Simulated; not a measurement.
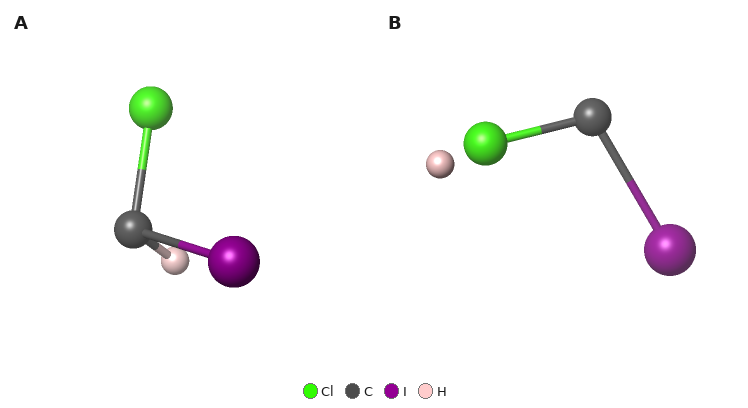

2 stationary structures of one formula. The species has charge −1 and is a spin singlet. Geometries: PBE0-D4/def2-TZVPD. Electronic energies: RHF-CCSD(T) (frozen core)/def2-TZVPPD, without zero-point energy. No frequency run is at hand to confirm each as a minimum.

**Rank them by energy, lowest first.**

A is lowest (C1); B lies 352.2 kJ/mol above it (C1).

Give E(B) − E(A) in kJ/mol at these levels too: RHF-CCSD(T) (frozen core)/def2-TZVPPD; PBE0-D4/def2-TZVPPD; PBE0-D4/def2-TZVPD; r2SCAN-D4/def2-TZVPPD; PBE-D4/def2-TZVPPD; ωB97M-V/def2-TZVPPD; B3LYP-D4/def2-TZVPPD.

```
                                level  E(B) − E(A) (kJ/mol)
RHF-CCSD(T) (frozen core)/def2-TZVPPD                +352.2
                  PBE0-D4/def2-TZVPPD                +361.0
                   PBE0-D4/def2-TZVPD                +360.6
                r2SCAN-D4/def2-TZVPPD                +338.6
                   PBE-D4/def2-TZVPPD                +316.2
                  ωB97M-V/def2-TZVPPD                +392.8
                 B3LYP-D4/def2-TZVPPD                +352.8
```

Run times: 14 timed runs behind this (inputs of 4 atoms) took 1.9 to 64 s of wall time each (median 4.3 s), on 2 threads of Arm Neoverse V2. For example: PBE-D4/def2-TZVPPD (2 runs), 1.9 to 2 s each; CCSD(T)/def2-TZVPPD (2 runs), 59 to 64 s each. The times give a sense of scale, and aren't a controlled comparison. The hosts were shared, and the program was a development build.
